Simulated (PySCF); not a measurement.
## Electronic structure of C2H10AsNSi (SMILES C[As](C)[SiH2]N) in real space

Input

```
{"job": {"kind": "uv", "xc": "wB97X-D", "basis": "def2-SVPD", "nstates": 8, "ntriplets": 3}, "charge": 0, "multiplicity": 1}
C     -1.727434    -1.352899    -0.334938
As    -0.538890    -0.106490    -1.302023
C     -1.101466     1.525103    -0.328360
Si     1.348119    -0.565682    -0.017532
N      2.619417     0.383299    -0.698133
H     -1.669244    -1.204609     0.742805
H     -2.762466    -1.204274    -0.645723
H     -1.455776    -2.383934    -0.558444
H     -1.059016     1.382906     0.751288
H     -2.125660     1.783318    -0.600719
H     -0.465880     2.369402    -0.594496
H      1.139559    -0.328455     1.434709
H      1.829321    -1.949761    -0.122980
H      3.539729     0.322967    -0.294536
H      2.425273     1.337099    -0.958487
```

Run with:

```sh
OMP_NUM_THREADS=1 python probes_run.py task.json out
```

Geometry: GFN2-xTB.

The calculation used wB97X-D/def2-SVPD, SCF density, gas phase in PySCF 2.14.0.

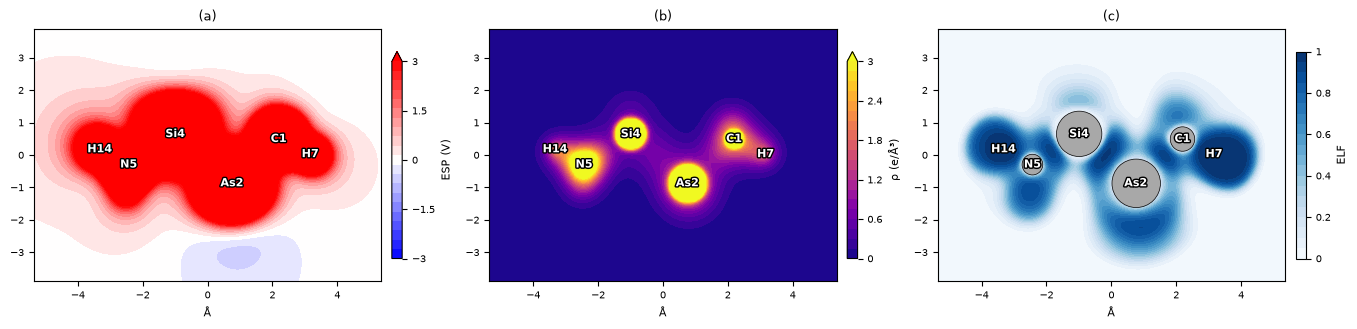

Figure 1. (a) electrostatic potential; (b) electron density; (c) ELF on the plane of atoms C1, As2 and Si4. Grey discs cover the atomic cores in the ELF map.

Read the bonding off the picture.

- The plane passes through C, As, Si, N and H nuclei.
- Si–N (1.73 Å): ρ at the midpoint is about 1.1 e/Å³; the ELF peaks at about 0.90 between the atoms, as expected for a shared but strongly polarised pair.
- C–As (1.98 Å): ρ is about 0.91 e/Å³ halfway; the ELF peaks at about 0.90 between the atoms, as expected for a shared electron pair.
- Si–As (2.33 Å): the density is about 0.71 e/Å³ at the midpoint; the ELF peaks at about 0.95 between the atoms (a shared electron pair).
- N–H (1.01 Å): ρ at the midpoint is about 2.8 e/Å³; the ELF climbs to about 1 towards the hydrogen, as it does in any bond to H (a covalent bond by its length).
- C–H (1.09 Å): the density is about 1.9 e/Å³ at the midpoint; the ELF climbs to about 1 towards the hydrogen: a covalent bond by its length.
- The ELF also peaks beside As2, away from the bonds: lone-pair regions.
- In this plane, outside the dense part of the molecule, the potential is most negative (−0.5 V) near As2.

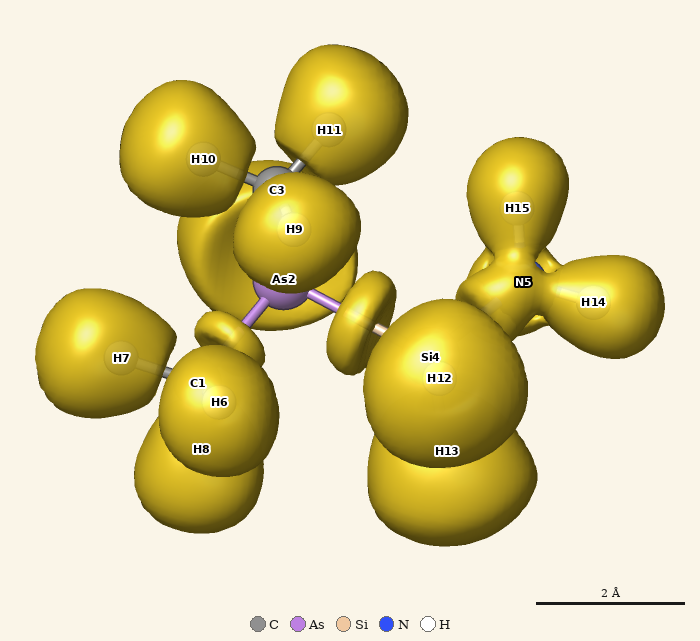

Figure 2. Isosurface of the electron localisation function at 0.75 (yellow), seen at a tilt. Only the valence region is drawn (cores and ρ < 0.01 e/Å³ removed).

What do the ELF domains correspond to?

The ELF exceeds this value in two regions between bonded As–C atoms (shared pairs), one region between bonded As–Si atoms (shared pairs), eight regions around hydrogen nuclei, one lobe on As, pointing away from the bonds (lone pairs) and one joined region spread over several atoms (H, N), in which their bonds and any lone pairs are merged.

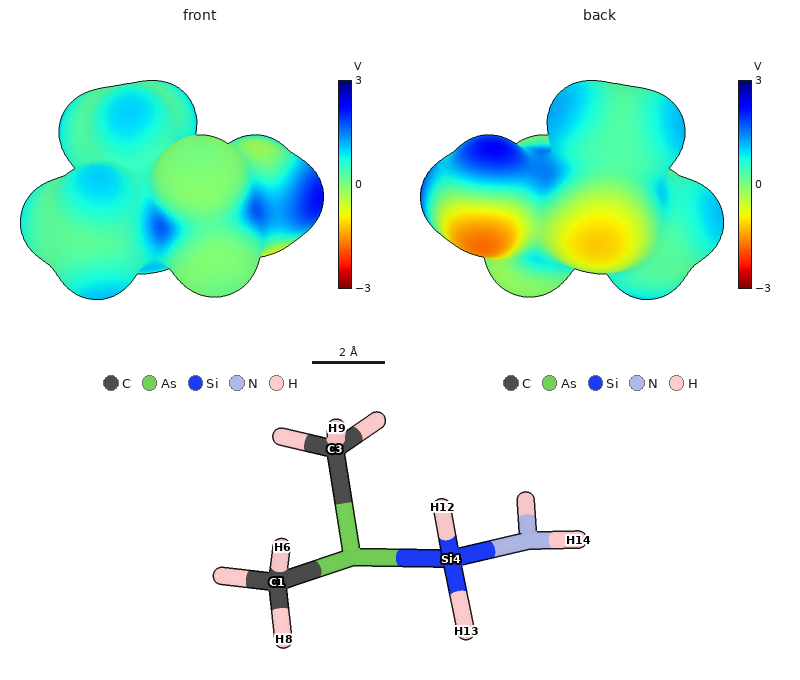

Figure 3. The electrostatic potential painted on the density surface at 0.004 e/bohr³, seen from the front and from behind; the colour scale runs from red (negative) to blue (positive). The bare structure is drawn below in the same view.

Which sites attract a positive test charge, and which a negative one?

A positive charge is drawn to the negative regions and a negative charge to the positive ones. The most negative region (about −1.7 V, or −39 kcal/mol for a unit charge) lies over N5, the most positive (about +2.2 V, or +51 kcal/mol for a unit charge) over H14 and H15. N5 is a likely acceptor of a hydrogen bond.

How polar is the molecule by this calculation?

Its dipole moment is 1.55 D.

Timing: the TDDFT wB97X-D/def2-SVPD run behind this (15 atoms in its input) needed 76 s of wall time on one thread of Arm Neoverse N1, with a peak memory of 0.87 GiB. The host was shared with other jobs.
